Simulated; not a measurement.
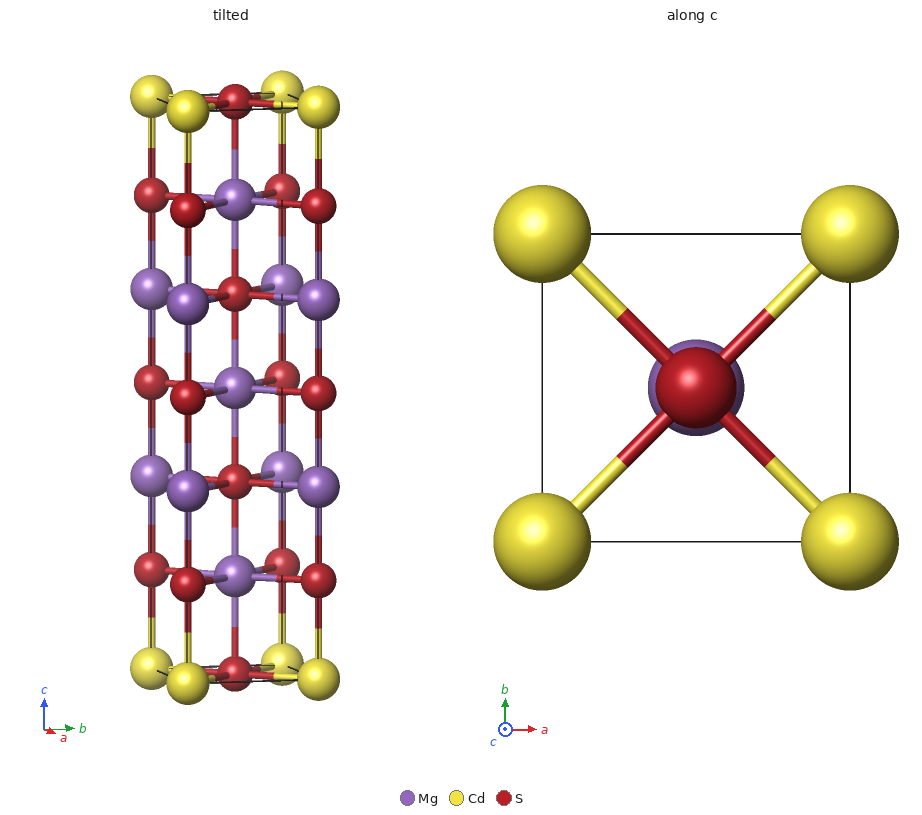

Crystal structure, ball-and-stick style, seen slightly off an axis and along the c axis. One conventional unit cell is framed, with atoms on its boundary repeated.

Mg$_{5}$CdS$_{6}$, space group P4/mmm (No. 123), a = 3.735 Å, b = 3.735 Å, c = 15.865 Å, α = 90.00°, β = 90.00°, γ = 90.00°. Provenance: a structure type filled with these elements by a generator (whether the compound takes this form wasn't checked). Earlier steps of the study, as a rule a relaxation of our own, may have changed the cell and positions, so they can lie some per cent off the listed ones. It went into a calculation with the program.

This one geometry was computed with an electronic-structure code (DFT, plane waves, PAW) at three levels of theory: PBE, PBEsol and r2SCAN.

Which level gives the highest pressure at this volume, and what does that say about its equilibrium volume?

Answer. Highest: PBE (0.0 GPa), which points to the largest equilibrium volume. Lowest, with the smallest volume: PBEsol (-2.4 GPa). Levels within 0.5 GPa of each other can't be told apart.

How does the band gap change with the level of theory?

Answer. PBEsol: a gap of 1.07 eV, indirect; PBE: a gap of 1.18 eV, indirect; r2SCAN: a gap of 1.67 eV, indirect.

Collect the results in a table.

Answer.
| level | cutoff (eV) | k-mesh of the run's cell | gap (eV) | pressure (GPa) |
| --- | --- | --- | --- | --- |
| PBE | 420 | 8×8×2 | 1.18 | 0.0 |
| PBEsol | 420 | 8×8×2 | 1.07 | -2.4 |
| r2SCAN | 500 | 8×8×2 | 1.67 | -1.3 |

Gaps are taken on the k-mesh, the band path or extra points of each run.

Wall times with 12 atoms in the input: PBEsol single point, 16 s; PBE single point, 19 s; r2SCAN single point, 27 s. They ran on 4 threads of Intel Xeon 6975P-C (Granite Rapids). Launch command: `dft run input.yaml --threads 4 --pin off --max-ram 8192MiB --backend cpu --events-out ev --progress --plain --runs-dir out`. This isn't a like-for-like benchmark. The hosts were shared, so the times are rough. The program was a development build.
